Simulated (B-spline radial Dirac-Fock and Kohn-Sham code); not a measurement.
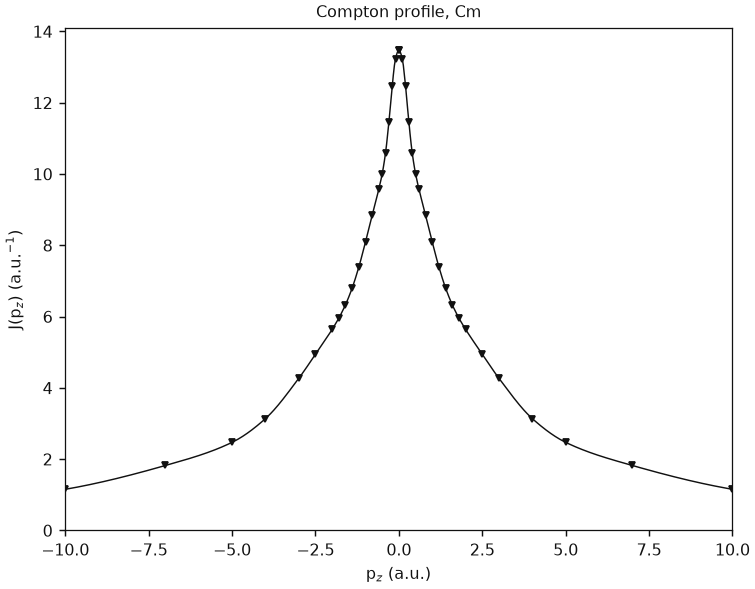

The total Compton profile J(pz). System: neutral Cm ([Rn] 5f7 6d1 7s1 7p1), which is not the ground configuration. Method: the impulse approximation on the Dirac–Fock momentum density (average of configuration) (computed with a B-spline radial atomic code).

What can be read from it?

J(0) = 13.5 a.u.⁻¹; the profile falls to half at pz ≈ 1.4 a.u. and is 5.64 at 2 a.u. and 3.14 at 4 a.u. Its area over all pz is the number of electrons, 96.
